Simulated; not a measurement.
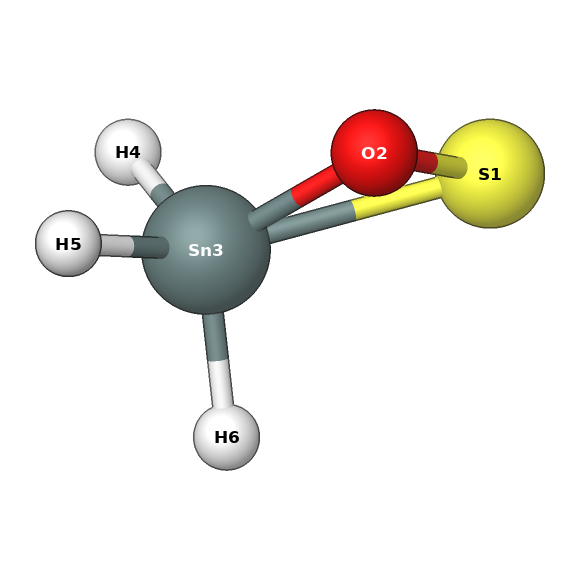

Atoms carry their numbers in the input. State: charge −1, singlet. The computed structure is the end point of a PBE0-D4/def2-TZVPD optimisation. No frequency run is at hand to confirm it as a minimum.

### Which bond is the longest?

S1–Sn3, 2.683 Å.

Timing: the PBE0-D4/def2-TZVPD relaxation behind this (6 atoms in its input) took 53 s of wall time on 2 threads of Arm Neoverse V1. The host was shared, and the program was a development build.
